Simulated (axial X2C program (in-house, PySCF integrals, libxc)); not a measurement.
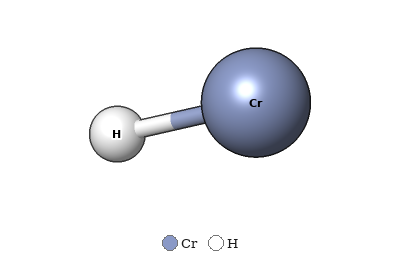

Fig. 1: The molecule at the reference distance of 1.762 Å.

Relativistic diatomic calculation, with input and output: CrH⁻

System: CrH⁻, single determinant with Ω = 2 (not the lowest found).
Method: PBE0, two-component X2C with atomic mean-field Coulomb and Gaunt terms, Cr dyall-acv3z, H dyall-av3z (cores contracted) (axial X2C program (in-house, PySCF integrals, libxc)).

Input file:
```
{"zs": [24, 1], "q": -1, "bas": ["dyall-acv3z", "dyall-av3z"], "levels": ["PBE0", "HF", "BLYP"], "cc": true, "r0": 1.54, "thr": -2.0, "nmax": 90, "npts": 10, "nst": 2, "ntry": 6}
```

The line is the task of a batch: nuclear charges, charge, bases, the levels to run, a first guess of the distance and further settings. This report covers PBE0 with spin-orbit coupling. The log is that of the reference distance 1.762 Å, started from orbitals converged before.

Launched within a batch (the task file carries these settings):
```bash
python <driver script> task.json out
```

The program's output:
```
two-component X2C + atomic mean field  PBE0
basis functions 150  fitting functions 810  grid points 5073
iter        total energy     max residual
   1      -1050.938351067     7.60e-05
   2      -1050.938351086     3.03e-05
   3      -1050.938351098     1.80e-05
   4      -1050.938351099     2.09e-05
   5      -1050.938351105     3.75e-06
converged
one-electron -1464.92116897  Coulomb 456.43654822  exact exchange -12.10060855  xc functional -37.29983047  nuclear repulsion 7.20786212  atomic mean-field constant -0.26115347
```

The points of the curve:

```
R (Å)   E (hartree)  dipole (D; origin at the first atom, positive when the second is positive)  highest filled (eV)  lowest empty (eV)
1.533  −1050.933561                                                                        5.53                 0.72               1.62
1.603  −1050.937261                                                                        5.13                 0.71               1.64
1.656  −1050.938557                                                                        4.82                 0.70               1.65
1.709  −1050.938854                                                                        4.49                 0.70               1.65
1.762  −1050.938351                                                                        4.16                 0.69               1.66
1.824  −1050.936971                                                                        3.76                 0.67               1.67
1.885  −1050.934943                                                                        3.35                 0.66               1.68
1.965  −1050.931647                                                                        2.82                 0.64               1.69
2.062  −1050.926948                                                                        2.17                 0.61               1.70
```

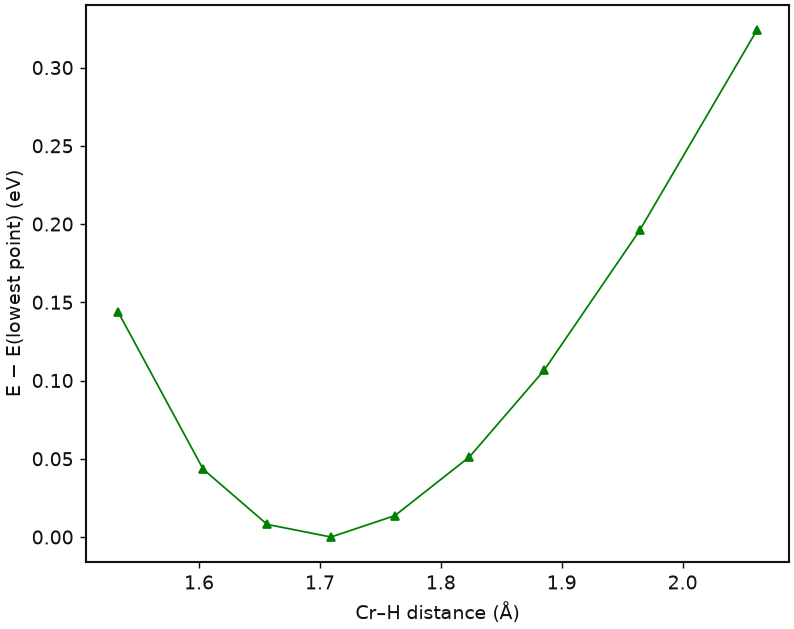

Fig. 2: Energy at 9 bond lengths, for one set of occupations held fixed; the line joins the points. A polynomial of degree 6 through 9 points gives rₑ = 1.701 Å, ωₑ = 1488 cm⁻¹, ωₑxₑ = 32 cm⁻¹ and Bₑ = 5.897 cm⁻¹. The minimum lies 1.91 eV below Cr + H⁻, each computed as one determinant at the same level.

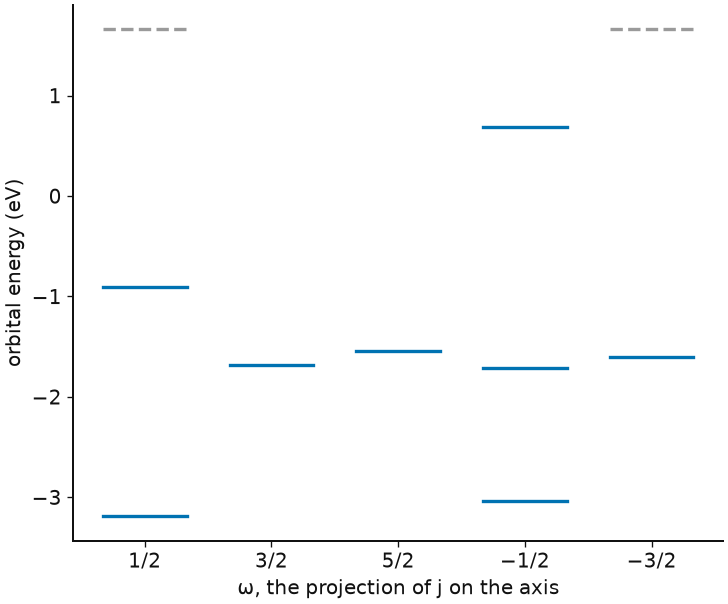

Fig. 3: Orbital energies near the frontier at 1.76 Å, filled (solid) and empty (dashed). The highest filled spinor (−1/2; 49 % Cr s, 42 % Cr p) lies at 0.69 eV, the lowest empty one (1/2; 100 % Cr p) at 1.66 eV. A filled level above zero is held only by the finite basis .

Summary:

- outcome: converged; a filled level lies above zero
- bond length rₑ: 1.701 Å
- ωₑ: 1488 cm⁻¹
- energy at the minimum: −1050.93886 hartree
- depth below the fragments: 1.91 eV
- hardware: 1 thread of AMD EPYC (Zen 5), 24 GiB of memory available, shared host
- wall time: 5.1 s
- peak memory: 0.51 GiB

Remarks:

The highest filled level (PBE0, up to 0.72 eV) lies above zero. That is common for anions, where the functional's self-interaction leaves the outer electrons unbound; only the finite basis holds them, so such levels depend on it. Limits: 9 of the 10 points asked for were kept.
